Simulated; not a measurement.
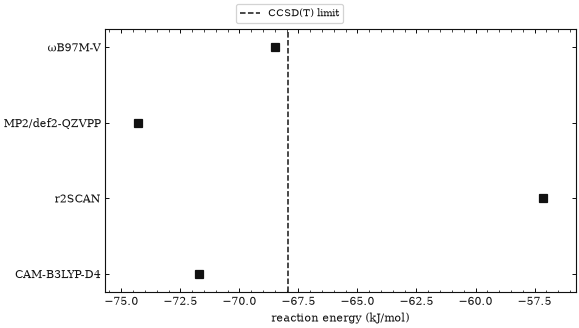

Electronic reaction energy of BSiH₃IF (B[SiH](F)I) + H₂S (S) → SiH₂SIF (F[SiH](S)I) + BH₃ (B) (SMILES in brackets) at several levels (functionals in def2-TZVPP unless a basis is named), isolated molecules at PBE0-D4 triple-zeta geometries, minima by their frequencies, no zero-point or thermal terms. The line is frozen-core CCSD(T) at the basis limit (MP2 extrapolated from triple and quadruple zeta, plus CCSD(T) less MP2 in a smaller set). No dispersion term is added to r2SCAN. The distance of MP2/def2-QZVPP to the limit includes basis error. Core potentials past Kr.

Which level comes closest to the line (CCSD(T) limit), and which misses most?

Answer. Closest ωB97M-V (−68.5 kJ/mol), against −67.9 kJ/mol; farthest r2SCAN (−57.1 kJ/mol).

What do zero-point energy and temperature add?

Answer. Zero-point change 0.2 kJ/mol; at 298.15 K and 1 bar the CCSD(T) limit plus thermal terms gives an enthalpy of reaction of −67.2 and a free energy of −65.2 kJ/mol (harmonic PBE0-D4 modes, ideal gas).

Known limits of this run: outer-core shells are correlated without core-valence functions, which makes the correlated values less sure; spin-orbit coupling is left out, and with I it can shift these values.
